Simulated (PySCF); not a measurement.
# BH₂⁻: singlet, from a bent start

Aim: relax BH₂⁻ as a singlet from a bent start, check by its vibrations whether the end is a minimum, and collect its spectrum and constants.

Program: PySCF 2.14.0. Level of theory: PBE0, basis B def2-TZVPD, H def2-TZVPD, no relativity, density fitting. These are calculated values, not measurements.

## (1) The system as given

3 atoms, charge -1, spin multiplicity 1.

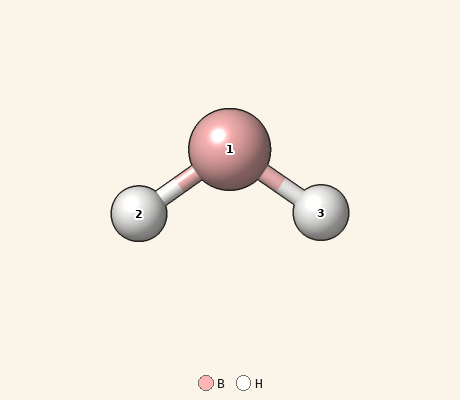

Start geometry, drawn with boron pink, hydrogen white; atoms are numbered from 1 in the order of the file.

Coordinates in bohr (charge -1 multiplicity 1):
```
B     0.0000    0.0000    0.0000
H     1.8111    0.0000    1.2682
H    -1.8111    0.0000    1.2682
```

## (2) Finding the electronic state

The steps below are one call of a driver around PySCF. For each, scf.py gives the equivalent set-up of the SCF; relaxations use the driver's own optimiser. After this first run the driver tries any further starts and a stability analysis.

scf.py reads:

```python
from pyscf import gto, scf, dft
mol = gto.M(atom='''
B      0.000000     0.000000     0.000000
H      0.958400     0.000000     0.671100
H     -0.958400     0.000000     0.671100''',
    basis={'B': 'def2-TZVPD', 'H': 'def2-TZVPD'},
    charge=-1, spin=0)
mf = dft.RKS(mol, xc='PBE0')
mf.grids.atom_grid = (50, 194)
aux = {'B': 'def2-universal-JKFIT', 'H': 'def2-universal-JKFIT'}
mf = mf.density_fit(auxbasis=aux)
mf.conv_tol = 1e-08
mf.diis_space = 10
mf.max_cycle = 60
mf.init_guess = 'minao'
mf.verbose = 4
mf.kernel()
```

On the command line:

```
$ OMP_NUM_THREADS=2 python axn.py task.json out
```

The program printed:

```text
init E= -25.7453985221951
  HOMO = -0.171639311028697  LUMO = -0.114099140149422  gap/eV = 1.56575
cycle= 1 E= -25.830800219286  delta_E= -0.0854  |g|=  0.3  |ddm|= 1.03
  HOMO = 0.152980325131519  LUMO = 0.182665359874553  gap/eV = 0.80777
cycle= 2 E= -25.769416721168  delta_E= 0.0614  |g|= 0.44  |ddm|= 29.1
  HOMO = 0.0576078317646704  LUMO = 0.145431028679737  gap/eV = 2.38979
cycle= 3 E= -25.8887855566907  delta_E= -0.119  |g|= 0.0307  |ddm|= 26.3
  HOMO = 0.0622185262896782  LUMO = 0.152203485306001  gap/eV = 2.44862
cycle= 4 E= -25.8894471540337  delta_E= -0.000662  |g|= 0.00358  |ddm|= 0.591
  HOMO = 0.0620670281782374  LUMO = 0.153020682344667  gap/eV = 2.47497
cycle= 5 E= -25.8894600448637  delta_E= -1.29e-05  |g|= 0.00111  |ddm|= 0.103
  HOMO = 0.0620643286687006  LUMO = 0.153107612479713  gap/eV = 2.47741
cycle= 6 E= -25.8894619867239  delta_E= -1.94e-06  |g|= 0.000194  |ddm|= 0.0538
  HOMO = 0.062109248641832  LUMO = 0.153140235526596  gap/eV = 2.47708
cycle= 7 E= -25.8894621761608  delta_E= -1.89e-07  |g|= 9.68e-05  |ddm|= 0.0198
  HOMO = 0.0621666387008375  LUMO = 0.15317088061295  gap/eV = 2.47635
cycle= 8 E= -25.8894621925905  delta_E= -1.64e-08  |g|= 2.02e-05  |ddm|= 0.00547
  HOMO = 0.0621730797561515  LUMO = 0.153174602324551  gap/eV = 2.47628
cycle= 9 E= -25.8894621927854  delta_E= -1.95e-10  |g|= 1.68e-06  |ddm|= 0.000246
  HOMO = 0.0621740674717408  LUMO = 0.153175012830529  gap/eV = 2.47626
Extra cycle  E= -25.8894621927857  delta_E= -3.06e-13  |g|= 1.82e-06  |ddm|= 5.68e-05
converged SCF energy = -25.8894621927857
```

This step, with its further starts and checks, needed 1.7 s of wall time on 2 threads of Arm Neoverse V2, shared host.

Energies from each starting density:

```csv
start,energy (Eh)
the minimal-basis guess,-25.889462
a thermally smeared density,-25.889462
a smeared PBE density,-25.889462
```

The test of internal stability and the other starts found no lower closed-shell solution.

## (3) Bent start, singlet: relaxation

The program finds C2v symmetry in the start, which this walk keeps. Threshold on the gradient: 0.0003 Eh/bohr, with a further test on the energy change.

scf.py: that of step 2 with these lines changed.

```diff
@@ -3,3 +3,3 @@
-B      0.000000     0.000000     0.000000
-H      0.958400     0.000000     0.671100
-H     -0.958400     0.000000     0.671100''',
+B      0.000000     0.000000    -0.103855
+H      0.958400     0.000000     0.567245
+H     -0.958400     0.000000     0.567245''',
@@ -15 +14,0 @@
-mf.init_guess = 'minao'
```

Energy and gradient, step by step:

```csv
step,energy (Eh),change (kJ/mol),largest symmetric gradient (Eh/bohr)
0,-25.889462,0.00,0.03843
1,-25.893082,-9.50,0.01544
2,-25.893822,-11.45,0.00134
3,-25.893834,-11.48,0.00028
4,-25.893835,-11.48,0.00002
```

The walk took 1.1 s.

Geometry (Å) and forces (eV/Å) at some steps:

```
step 0
B    0.000   0.000  -0.104   0.000   0.000  -1.976
H    0.958   0.000   0.567   1.043   0.000   0.988
H   -0.958   0.000   0.567  -1.043   0.000   0.988
step 1
B    0.000   0.000  -0.146   0.000   0.000  -0.794
H    0.968   0.000   0.588   0.352   0.000   0.397
H   -0.968   0.000   0.588  -0.352   0.000   0.397
step 2
B    0.000   0.000  -0.180   0.000   0.000  -0.051
H    0.964   0.000   0.605   0.069   0.000   0.026
H   -0.964   0.000   0.605  -0.069   0.000   0.026
step 3
B    0.000   0.000  -0.180   0.000   0.000  -0.007
H    0.968   0.000   0.605   0.014   0.000   0.004
H   -0.968   0.000   0.605  -0.014   0.000   0.004
step 4
B    0.000   0.000  -0.179   0.000   0.000  -0.001
H    0.969   0.000   0.605   0.000   0.000   0.000
H   -0.969   0.000   0.605   0.000   0.000   0.000
```

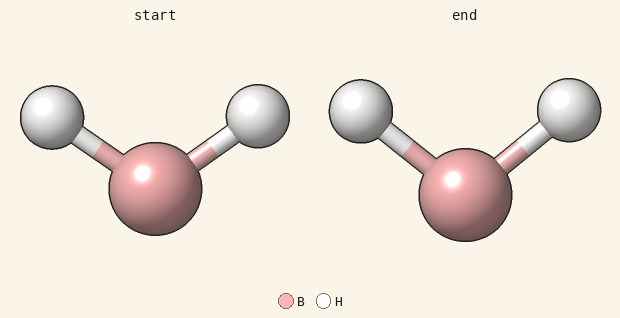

Start and end of the relaxation.

After 4 steps and 11.5 kJ/mol it ends at C2v: B–H 1.247 Å (×2); H–B–H 102.0°.

## (4) Hessian and properties

On the finer grid the gradient is checked again; gradients at displacements of ±0.02 bohr then give force constants and infrared intensities.

scf.py: that of step 3 with these lines changed.

```diff
@@ -3,3 +3,3 @@
-B      0.000000     0.000000    -0.103855
-H      0.958400     0.000000     0.567245
-H     -0.958400     0.000000     0.567245''',
+B      0.000000     0.000000    -0.121399
+H      0.969237     0.000000     0.663073
+H     -0.969237     0.000000     0.663073''',
@@ -9 +9 @@
-mf.grids.atom_grid = (50, 194)
+mf.grids.atom_grid = (75, 302)
@@ -12 +12 @@
-mf.conv_tol = 1e-08
+mf.conv_tol = 1e-10
```

This SCF starts from the last density.

SCF at the final geometry:

```text
init E= -25.8938351134743
  HOMO = 0.0546728422291629  LUMO = 0.155109636212874  gap/eV = 2.73302
cycle= 1 E= -25.8938351134743  delta_E= -6.39e-14  |g|= 8.75e-08  |ddm|= 3.33e-06
  HOMO = 0.0546728903193028  LUMO = 0.155109649293302  gap/eV = 2.73302
Extra cycle  E= -25.8938351134744  delta_E= -3.2e-14  |g|= 9.47e-08  |ddm|= 1.54e-06
converged SCF energy = -25.8938351134744
```

The whole step took 3.9 s.

Geometry: C2v; B–H 1.247 Å (×2); H–B–H 102.0°.

Modes, for the most abundant isotopes:

| symmetry | ω (cm⁻¹) | IR (km/mol) | μ (u) | type |
| --- | --- | --- | --- | --- |
| a1 | 1105 | 157 | 1.12 | bend |
| a1 | 2195 | 1050 | 1.05 | stretch |
| b2 | 2239 | 501 | 1.11 | stretch |

All wavenumbers are real: a minimum.

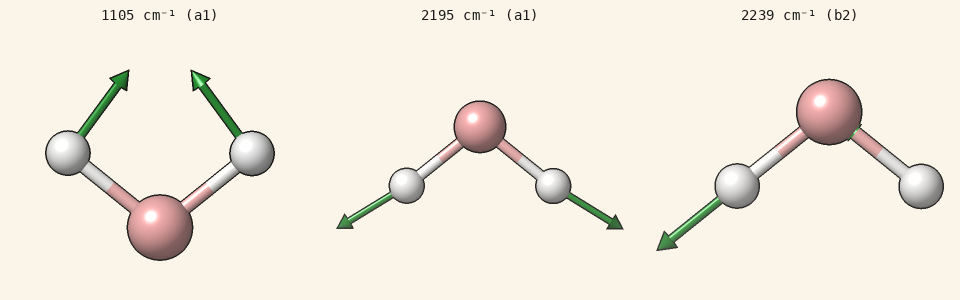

Displacements of 3 of the modes, as arrows (one member where a mode is degenerate).

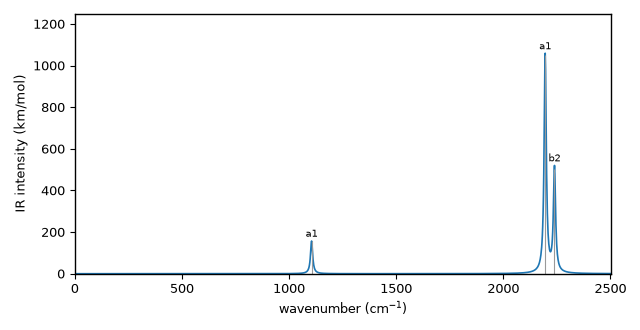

The harmonic infrared spectrum (widths in cm⁻¹). Lines are broadened to a width of 12 cm⁻¹ (Lorentzian).

Constants and moments:

```
Dipole moment about the centre of mass                          : 2.88 D
Highest occupied level                                          : 1.49 eV
Lowest empty level                                              : 4.22 eV
Rotational constants                                            : 16.08, 8.903, 5.73 cm⁻¹
Zero-point energy                                               : 33.1 kJ/mol
Principal polarisabilities                                      : 57.5, 62.6, 87.3 bohr³
Principal traceless quadrupole moments about the centre of mass : -5.71, 0.78, 4.93 D Å
Entropy at 298.15 K and 1 bar                                   : 191.2 J/(mol K)
Heat capacity Cp at 298.15 K                                    : 34.5 J/(mol K)
Enthalpy at 298.15 K above 0 K                                  : 9.98 kJ/mol
Rotational symmetry number                                      : 2
```

Populations by atom (charges in e):

```json
{"atom": "B1", "Mulliken": "-0.85", "Löwdin": "-0.52", "polar tensor": "-0.54", "Mayer order to B1": "–"}
{"atom": "H2,3", "Mulliken": "-0.07", "Löwdin": "-0.24", "polar tensor": "-0.23", "Mayer order to B1": "1.35"}
```

Outer orbital energies (eV). occupied: -178.38, -7.07, -2.58, 1.49; empty: 4.22, 4.25, 6.82, 7.05.

Mulliken populations on B1: s 3.10, p 2.67, d 0.08, f 0.00.

## (5) A spin-polarised start

A stability analysis found the closed shell of the lowest minimum unstable towards spin polarisation, so the unrestricted solution is followed.

The program finds C2v symmetry in the start, which may break.

scf.py: that of step 4 with these lines changed.

```diff
@@ -8,2 +8,2 @@
-mf = dft.RKS(mol, xc='PBE0')
-mf.grids.atom_grid = (75, 302)
+mf = dft.UKS(mol, xc='PBE0')
+mf.grids.atom_grid = (50, 194)
@@ -12 +12 @@
-mf.conv_tol = 1e-10
+mf.conv_tol = 1e-08
```

Steps of the walk:

```csv
step,energy (Eh),change (kJ/mol),largest gradient (Eh/bohr)
0,-25.898417,0.00,0.00965
1,-25.899157,-1.94,0.00449
2,-25.899245,-2.17,0.00182
3,-25.899258,-2.21,0.00006
```

The walk took 1.5 s.

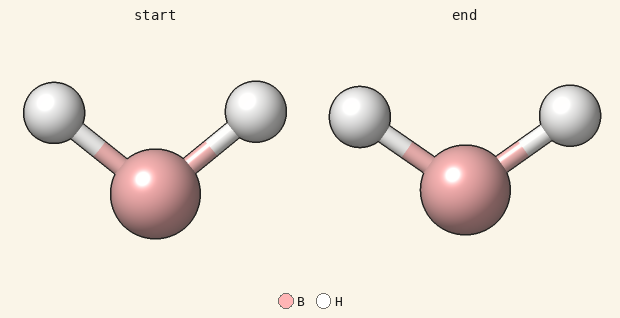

The geometry along the walk, at one scale.

After 3 steps and 2.2 kJ/mol it ends at C2v: B–H 1.233 Å (×2); H–B–H 110.0°.

## (6) Vibrations and properties at this point

As before: finer grid, then central differences.

scf.py: that of step 5 with these lines changed.

```diff
@@ -3,3 +3,3 @@
-B      0.000000     0.000000    -0.121399
-H      0.969237     0.000000     0.663073
-H     -0.969237     0.000000     0.663073''',
+B      0.000000     0.000000    -0.109472
+H      1.009977     0.000000     0.597926
+H     -1.009977    -0.000000     0.597926''',
@@ -9 +9 @@
-mf.grids.atom_grid = (50, 194)
+mf.grids.atom_grid = (75, 302)
@@ -12 +12 @@
-mf.conv_tol = 1e-08
+mf.conv_tol = 1e-10
```

SCF at the final geometry:

```text
init E= -25.8992600926082
[... the frontier-level lines of each cycle are left out ...]
cycle= 1 E= -25.8992600926101  delta_E= -1.93e-12  |g|= 1.84e-06  |ddm|= 1.75e-05
Extra cycle  E= -25.8992600926107  delta_E= -5.9e-13  |g|= 1.93e-06  |ddm|= 3.43e-05
converged SCF energy = -25.8992600926107  <S^2> = 0.62985242  2S+1 = 1.876009
```

The whole step needed 7.9 s of wall time on 2 threads of Arm Neoverse V2, shared host.

Geometry: C2v; B–H 1.233 Å (×2); H–B–H 110.0°.

Modes, for the most abundant isotopes:

```csv
ω (cm⁻¹),IR (km/mol),μ (u)
930,0.4,1.12
2277,541,1.05
2350,418,1.12
```

Every mode is real; the point is a minimum.

The SCF density has lower symmetry than the nuclear frame, so the modes carry no labels.

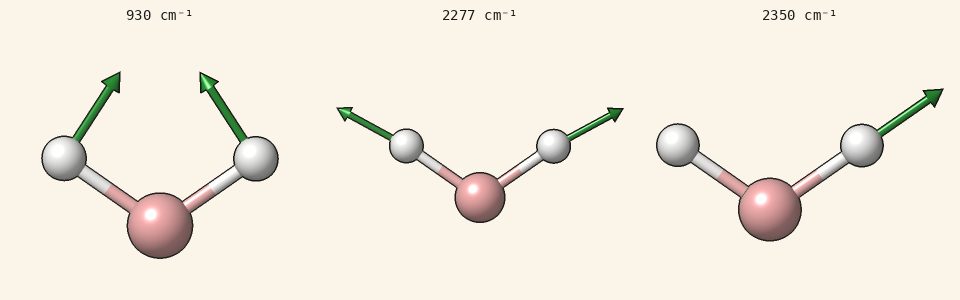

How the atoms move in 3 of the modes.

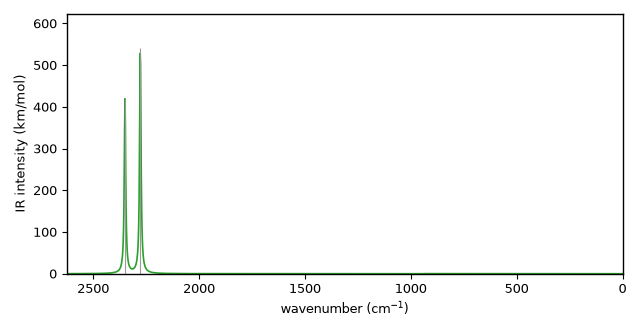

The harmonic infrared spectrum (widths in cm⁻¹). Lines are broadened to a width of 8 cm⁻¹ (Lorentzian).

Properties at this point:

```yaml
Dipole_moment_about_the_centre_of_mass: 2.15 D
Highest_occupied_level: 1.36 eV
Lowest_empty_level: 4.25 eV
Rotational_constants: 19.77, 8.199, 5.796 cm⁻¹
Zero-point_energy: 33.2 kJ/mol
Principal_polarisabilities: 53.7, 77.0, 87.6 bohr³
Principal_traceless_quadrupole_moments_about_the_centre_of_mass: -3.57, 1.13, 2.44 D Å
Entropy_at_298.15_K_and_1_bar: 190.9 J/(mol K)
Heat_capacity_Cp_at_298.15_K: 35.2 J/(mol K)
Enthalpy_at_298.15_K_above_0_K: 10.04 kJ/mol
Rotational_symmetry_number: 2
Spin_squared_⟨S²⟩: 0.630
```

Charges (e) and bond orders:

```json
{"atom": "B1", "Mulliken": "-0.92", "Löwdin": "-0.53", "polar tensor": "-0.71", "spin (Mulliken)": "0.00", "Mayer order to B1": "–"}
{"atom": "H2,3", "Mulliken": "-0.04", "Löwdin": "-0.24", "polar tensor": "-0.15", "spin (Mulliken)": "0.00", "Mayer order to B1": "1.24"}
```

Mulliken populations on B1: s 3.11, p 2.75, d 0.06, f 0.00.

## (7) All stationary points

| spin | group | bonds | imaginary modes (cm⁻¹) | ΔE (kJ/mol) | with zero-point energy |
| --- | --- | --- | --- | --- | --- |
| broken-symmetry (Ms = 0) | C2v (density of lower symmetry) | B–H 1.233 Å (×2) | none | 0.0 | 0.0 |
| singlet | C2v | B–H 1.247 Å (×2) | none | 14.2 | 14.1 |

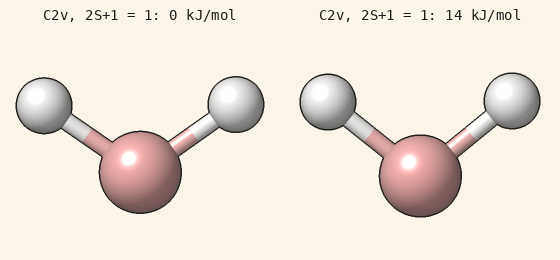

The points, lowest first (boron pink, hydrogen white).

## (8) What came out

| quantity | value |
| --- | --- |
| minimum | broken-symmetry (Ms = 0), C2v |
| geometry | B–H 1.233 Å (×2); H–B–H 110.0° |
| wavenumbers (cm⁻¹) | 930, 2277, 2350 |
| dipole moment (centre of mass) | 2.15 D |
| highest occupied, lowest empty level (either spin) | 1.36, 4.25 eV |
| polar-tensor charge of B1 | -0.71 e |
| zero-point energy | 33.2 kJ/mol |
| entropy at 298.15 K | 190.9 J/(mol K) |
| ⟨S²⟩ | 0.630 |

What this shows: The molecule stays C2v, as typed, and the end point is a minimum. The determinant is spin-contaminated (⟨S²⟩ = 0.63 against 0.00), so it is no pure spin state. The strongest infrared band lies at 2277 cm⁻¹ (stretch). Other starts or spin states, not run here, may lie lower. The determinant is spin-contaminated (⟨S²⟩ = 0.63, pure value 0.00). The SCF density has lower symmetry than the nuclear frame. The highest occupied level lies above zero: either self-interaction error lifts it or the extra electron is not bound, and the basis holds it in place.

The search up to here took 17 s.
